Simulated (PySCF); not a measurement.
# Geometry relaxation of CH2ClI

- system: CH2ClI
- method: PBE0-D3(BJ)/def2-SVP geometry optimisation, gas phase (PySCF 2.14.0)

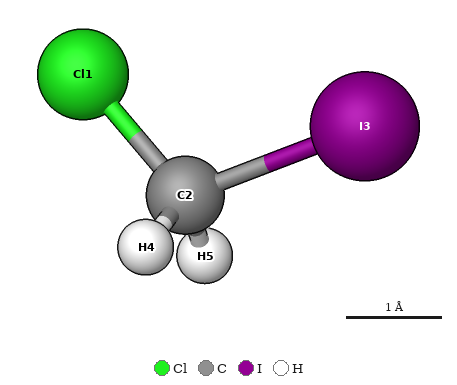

Figure 1. The starting structure (ball-and-stick view, seen at a tilt; atoms are numbered from 1 in the order of the input). Bond lengths as drawn: C–Cl 1.73 Å, C–H 1.08 to 1.09 Å and C–I 2.14 Å.

## Key numbers

```json
{"quantity": "outcome", "value": "converged"}
{"quantity": "total energy", "value": "−796.840184 hartree"}
{"quantity": "dipole moment", "value": "1.44 D"}
{"quantity": "point group", "value": "Cs"}
{"quantity": "hardware", "value": "1 CPU thread, shared host"}
{"quantity": "wall time", "value": "8.3 s"}
{"quantity": "peak memory", "value": "0.31 GiB"}
```

## Input file
```
{"job": {"xc": "PBE0", "basis": "def2-SVP", "d3": "d3bj", "grid": 1, "maxiter": 30, "shake": 0.01, "kind": "geom"}, "charge": 0, "multiplicity": 1}
Cl    -1.243060     1.160020    -0.022070
C     -0.125400    -0.163520     0.000010
I      1.918290     0.470930    -0.040240
H     -0.233160    -0.721940     0.913390
H     -0.283090    -0.779460    -0.888980
```

The first line tells a small driver script what to run in PySCF; the rest is the geometry in Å.

Launched with:
```bash
OMP_NUM_THREADS=1 python <driver script> task.json out
```

## Output
```
step   0  E = -796.83941106  max force = 0.010320
step   1  E = -796.84015209  max force = 0.002971
step   2  E = -796.84018260  max force = 0.000771
step   3  E = -796.84018394  max force = 0.000302
optimisation converged
```

## Trajectory as extended XYZ (Å, eV, eV/Å), 4 frames, from step=0 to step=3
```
5
Properties=species:S:1:pos:R:3:forces:R:3 step=0 energy=-21683.10481
Cl   -1.2431    1.1600   -0.0221   -0.5163   0.4325   0.0274
C    -0.1254   -0.1635    0.0000    0.2945   0.1427  -0.5295
I     1.9183    0.4709   -0.0402    0.3424   0.0060  -0.0379
H    -0.2332   -0.7219    0.9134   -0.1486  -0.4419   0.5307
H    -0.2831   -0.7795   -0.8890    0.0280  -0.1393   0.0093
5
Properties=species:S:1:pos:R:3:forces:R:3 step=1 energy=-21683.12497
Cl   -1.6870    1.2203    0.1334    0.1099  -0.1046  -0.0083
C    -0.5226   -0.1025    0.1378   -0.0825   0.0219   0.1528
I     1.5377    0.5134    0.0414   -0.0033   0.0202  -0.0143
H    -0.6249   -0.6722    1.0710   -0.0103   0.0632  -0.0915
H    -0.6952   -0.7424   -0.7326   -0.0138  -0.0007  -0.0387
5
Properties=species:S:1:pos:R:3:forces:R:3 step=2 energy=-21683.12580
Cl   -1.6809    1.2175    0.1335    0.0183  -0.0143   0.0031
C    -0.5226   -0.1042    0.1407   -0.0397   0.0184  -0.0004
I     1.5363    0.5165    0.0386    0.0089   0.0020  -0.0033
H    -0.6279   -0.6720    1.0711    0.0044  -0.0016  -0.0029
H    -0.6970   -0.7411   -0.7328    0.0081  -0.0045   0.0035
5
Properties=species:S:1:pos:R:3:forces:R:3 step=3 energy=-21683.12584
Cl   -1.6803    1.2176    0.1346    0.0060  -0.0056   0.0011
C    -0.5234   -0.1041    0.1408   -0.0155   0.0121  -0.0041
I     1.5364    0.5167    0.0369    0.0022  -0.0012  -0.0020
H    -0.6275   -0.6720    1.0711    0.0040  -0.0036   0.0037
H    -0.6972   -0.7416   -0.7324    0.0033  -0.0017   0.0012
```

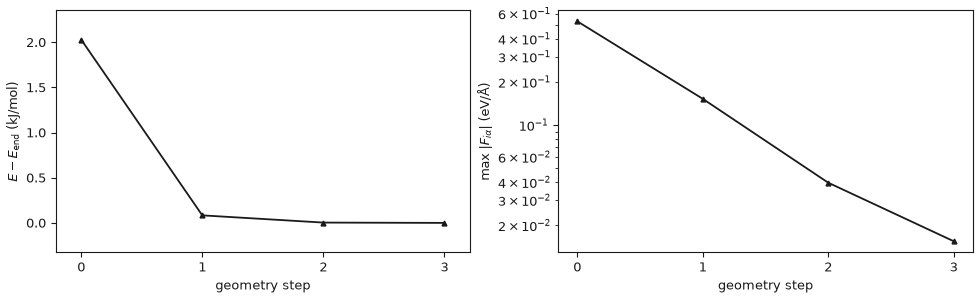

Figure 2. Progress of the relaxation, step by step (steps are counted from 0).

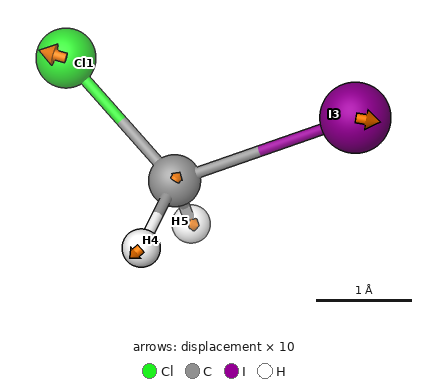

Figure 3. The starting structure with the displacements as orange arrows, magnified 10 times (ball-and-stick view, seen at a tilt). The two geometries are laid on each other by the best rigid fit. Cl1 moves most after the best rigid fit: 0.032 Å. Largest moves by element: Cl 0.032 Å, I 0.028 Å, H 0.018 Å, C 0.012 Å. Among the contacts that change: Cl1–C2 1.732 → 1.757 Å, C2–H4 1.076 → 1.095 Å, C2–I3 2.140 → 2.154 Å. After 3 geometry steps the energy has fallen by 2.03 kJ/mol. The largest force component goes from 0.53 to 0.015 eV/Å. (Atoms are counted from 1 in the order of the input.)

Hardware used: one thread of Arm Neoverse V1. The machine was shared with other jobs.
